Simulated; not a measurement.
# Se on Mo(110), shortbridge start, 2x2 cell: photoemission fingerprints, part 2 of 3

Aim: how the adsorbate changes the work function, the valence spectrum and the core levels in Se on Mo(110), shortbridge start, 2x2 cell.

DFT, PBE, plane-wave PAW, scalar-relativistic; PAW set soft_1.

So far, work function, upper face (eV): step 2 (the clean face) 4.58.

## (3) Relaxing the atoms

System of this step: Mo16Se. The cell holds 17 atoms: 1 Se and 16 Mo. Cell: a = 6.320 Å, b = 5.473 Å, c = 23.553 Å, α = 90.0°, β = 90.0°, γ = 54.7°. It derives from Mo. How the cell was made: adsorbate; added: Se; site: shortbridge; coverage 0.25 monolayer; cell: 2x2; on one face. Regions: ad, 1 atom (1 Se); L1, 4 atoms (4 Mo); L2, 4 atoms (4 Mo); L3, 4 atoms (4 Mo); rest, 4 atoms (4 Mo). Vacuum lies along c.

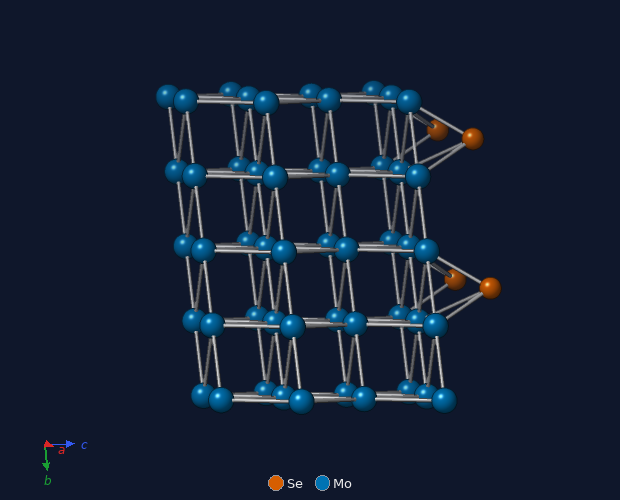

The cell of this step (selenium orange, molybdenum blue). 1×2×1 cells are drawn. Some periodic images of atoms are drawn too.

Levels and vacuum steps follow bond lengths, so the atoms are relaxed first. 8 atoms are held to stand for the bulk. A dipole correction cancels the field between unlike faces.

Input file input.yaml:

```yaml
crystal:
  lattice:
    - [6.32, 0.0, 0.0]
    - [3.16, 4.4689148571, 0.0]
    - [0.0, 0.0, 23.5533722856]
  atoms:
    - { symbol: Se, position: [0.00077941, 0.25, 0.68157426] }
    - { symbol: Mo, position: [0.0, 0.0, 0.603029244] }
    - { symbol: Mo, position: [0.5, 0.0, 0.603029244] }
    - { symbol: Mo, position: [0.0, 0.5, 0.603029244] }
    - { symbol: Mo, position: [0.5, 0.5, 0.603029244] }
    - { symbol: Mo, position: [0.75, 0.5, 0.508161409] }
    - { symbol: Mo, position: [0.25, 0.5, 0.508161409] }
    - { symbol: Mo, position: [0.75, 0.0, 0.508161409] }
    - { symbol: Mo, position: [0.25, 0.0, 0.508161409] }
    - { symbol: Mo, position: [0.0, 0.0, 0.413293575] }
    - { symbol: Mo, position: [0.5, 0.0, 0.413293575] }
    - { symbol: Mo, position: [0.0, 0.5, 0.413293575] }
    - { symbol: Mo, position: [0.5, 0.5, 0.413293575] }
    - { symbol: Mo, position: [0.75, 0.5, 0.31842574] }
    - { symbol: Mo, position: [0.25, 0.5, 0.31842574] }
    - { symbol: Mo, position: [0.75, 0.0, 0.31842574] }
    - { symbol: Mo, position: [0.25, 0.0, 0.31842574] }
kpoints:
  mp_grid: { grid: [6, 8, 1] }
scf:
  occupations: { method: fermi_dirac, width: 0.05 }
  n_extra_bands: 14
hamiltonian:
  xc: pbe
  pseudopotentials: { kind: paw, paw: { folder: soft_1 } }
output:
  forces: true
  write_potential: true
  volumetric_format: []
efield:
  axis: 3
  dipole_correction: true
relax:
  f_tol: 0.03
  max_steps: 45
  constraints: [{ sites: [9, 10, 11, 12, 13, 14, 15, 16] }]
```

Launch:

```sh
$ dft run input.yaml --threads 8 --pin off --max-ram 40960MiB --backend cuda --events-out ev --progress --plain --runs-dir out
```

Numbers of over 12 decimals in the logs are rounded to 6 here.

The log of the run:

```text
[...]
concurrent solve slots: 7 of 8 are kept, ahead of what memory takes: no pass of the eigensolver takes more rounds on 7
[...]
Crystal: 17 atoms, lattice volume = 665.231 Å³
Basis set: ecut = 420 eV, 13043 PW (Γ), exchange–correlation on 90×80×320 points (8 copies of the dense FFT grid, shifted against one another)
Bands: 134, of which v1, the nominal top of the filled ones, is band 120 counted from 1 (119 counted from 0)
Symmetry: 1 space group operations
[...]
k-points: 26 of 48 (time reversal used)
[...]
SCF iter   1: F=—  HF=-84769.997935 eV  |F-HF|=—  |Δ(HF+E_count)|=         —  Δρ=6.47e-2  dr2=6.81e1  ethr=3.10e-3  p=-0.000 e·Å  D=-1.34e-6 V/Å  ΔV_dip=0.00 eV  dr2_dipole=9.40e-1  V_vac-E_F(+/−)=6.06/6.06 eV  ⟨swp⟩=9.4  Hψ=17166  notcnv=0
[...]
SCF iter   2: F=—  HF=-84762.260710 eV  |F-HF|=—  |Δ(HF+E_count)|=    7.74e0  Δρ=4.19e-2  dr2=2.05e1  ethr=3.10e-3  p=0.035 e·Å  D=9.63e-3 V/Å  ΔV_dip=-0.23 eV  dr2_dipole=3.19e-1  V_vac-E_F(+/−)=4.47/4.70 eV  ⟨swp⟩=3.8  Hψ=9400  notcnv=0
[...]
SCF iter   9: F=-84757.864620 eV  HF=-84757.864620 eV  |F-HF|=3.06e-7  |Δ(HF+E_count)|=   5.12e-6  Δρ=1.61e-5  dr2=3.35e-6  ethr=9.37e-9  p=0.002 e·Å  D=4.69e-4 V/Å  ΔV_dip=-0.01 eV  dr2_dipole=3.91e-8  V_vac-E_F(+/−)=4.66/4.67 eV  ⟨swp⟩=14.2  Hψ=37831  notcnv=0
SCF 1 converged in 9 iterations: F = -84757.864620 eV  dr2 = 3.35e-6
[...]
relax step   1: F+E_penalty+E_count = -84757.86462012 eV  Δ(F+E_penalty+E_count) = +0.000e0 eV  max|allowed force component| = 4.103e0 eV/Å  Δτ_max = 0.0000 Å  (9 SCF iters, dr2 threshold 2.25e-5 eV, accepted)
[...]
SCF 2 converged in 6 iterations: F = -84758.267307 eV  dr2 = 1.59e-5
[...]
SCF 3 converged in 6 iterations: F = -84758.372943 eV  dr2 = 3.07e-6
[...]
SCF 4 converged in 7 iterations: F = -84758.423729 eV  dr2 = 1.64e-6
[...]
SCF 5 converged in 6 iterations: F = -84758.529310 eV  dr2 = 4.22e-6
[...]
SCF 6 converged in 5 iterations: F = -84758.692941 eV  dr2 = 5.75e-5
[...]
SCF 7 converged in 5 iterations: F = -84758.840200 eV  dr2 = 8.13e-5
[...]
SCF 8 converged in 5 iterations: F = -84758.931684 eV  dr2 = 7.01e-5
[...]
SCF 9 converged in 6 iterations: F = -84758.982612 eV  dr2 = 9.19e-6
[...]
SCF 10 converged in 6 iterations: F = -84758.999197 eV  dr2 = 3.87e-6
[...]
SCF 11 converged in 8 iterations: F = -84759.001483 eV  dr2 = 1.28e-8
[...]
SCF 12 converged in 6 iterations: F = -84759.001870 eV  dr2 = 5.22e-8
[...]
SCF converged after 6 iterations
[...]
--- Relaxed structure (12 steps of the walk, 12 accepted, 0 SCFs on fresh bases) ---
  F+E_penalty+E_count = -84759.00187014 eV   max|allowed force component| = 1.637e-2 eV/Å
  atoms:
    - { symbol: Se, position: [0.249302, -0.00015444, 0.680229] }
    - { symbol: Mo, position: [-0.014092, 3.171938563253019e-5, 0.600060] }
    - { symbol: Mo, position: [0.512231, 0.000588574, 0.600060] }
    - { symbol: Mo, position: [-0.00233371, 0.503568, 0.601651] }
    - { symbol: Mo, position: [0.500495, 0.497342, 0.601604] }
    - { symbol: Mo, position: [0.749433, 0.500113, 0.509934] }
    - { symbol: Mo, position: [0.249372, 0.500082, 0.509867] }
    - { symbol: Mo, position: [0.749249, 0.000241032, 0.505722] }
    - { symbol: Mo, position: [0.249379, -2.8789508075041323e-5, 0.508253] }
    - { symbol: Mo, position: [0.0, 0.0, 0.413293575] }
    - { symbol: Mo, position: [0.500000, 0.0, 0.413293575] }
    - { symbol: Mo, position: [-2.7755575615628914e-17, 0.5, 0.413293575] }
    - { symbol: Mo, position: [0.5, 0.5, 0.413293575] }
    - { symbol: Mo, position: [0.750000, 0.5, 0.31842574] }
    - { symbol: Mo, position: [0.250000, 0.5, 0.31842574] }
    - { symbol: Mo, position: [0.75, 0.0, 0.31842574] }
    - { symbol: Mo, position: [0.250000, 0.0, 0.31842574] }
```

It took 17 s on 1 × NVIDIA GB200 with 8 threads of Arm Neoverse V2, shared host; peak memory 1.4 GiB.

Step by step:

```csv
step,energy less that of the first step (eV),largest force component (eV/Å)
1,0.0000,4.1033
2,-0.4027,0.9674
3,-0.5083,0.2074
4,-0.5591,0.3020
5,-0.6647,0.4967
6,-0.8283,0.5007
7,-0.9756,0.3732
8,-1.0671,0.2182
9,-1.1180,0.1261
10,-1.1346,0.0541
11,-1.1369,0.0379
12,-1.1372,0.0164
```

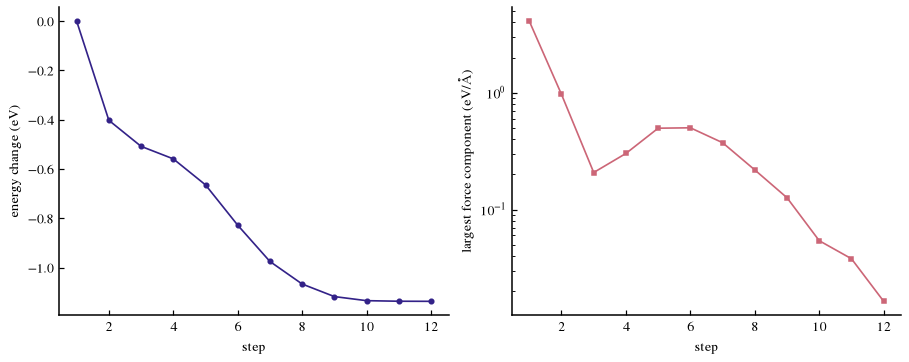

Energy and largest force along the relaxation.

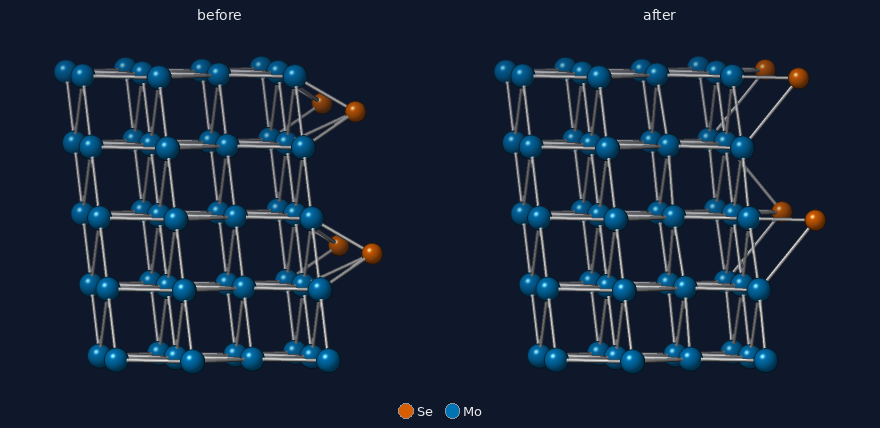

The structure before and after the relaxation, drawn at the same scale.

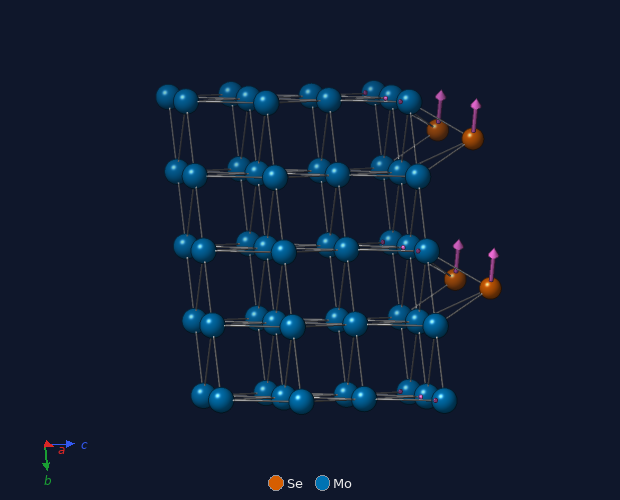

Displacements in the relaxation, scaled; the longest in the cell stands for 1.36 Å. 1×2×1 cells are drawn. Some periodic images of atoms are drawn too.

The atoms that moved most (Å):

```csv
atom,dx,dy,dz,length
Se1,0.780,-1.118,-0.032,1.364
Mo2,-0.089,0.000,-0.070,0.113
Mo3,0.079,0.003,-0.070,0.106
Mo8,-0.004,0.001,-0.057,0.058
Mo6,-0.003,0.001,0.042,0.042
Mo7,-0.004,0.000,0.040,0.040
Mo4,-0.003,0.016,-0.032,0.036
Mo5,-0.005,-0.012,-0.034,0.036
```

This step gave:

```yaml
free_energy: -84759.0019 eV
energy_at_zero_smearing: -84758.9405 eV
smearing_term_ts: 0.1228 eV
fermi_energy: 5.595 eV
symmetry_operations: 1
work_function_upper_face: 4.624 eV
work_function_lower_face: 4.667 eV
```

The relaxation ends 67 meV an atom lower, with a largest force component of 0.016 eV/Å on the free atoms. Between step 2 and this run (17 atoms) the value for the work function, upper face moves from 4.58 eV to 4.62 eV.

(Part 2 of 3 ends here.)

[Logs are printed without paths, hosts, clocks, repeated set-up lines and the standing remarks that a program may print on its own settings, such as how far it seeks lower states.]

[Hosts, paths, dates, database ids (printed as entryN), source tags and the programs' standing remarks are cut or masked in the printed files.]

[Maps of the electrostatic potential energy from the program leave out the sawtooth potential of an applied field or a dipole correction, so their vacuum need not be flat; work functions include it.]
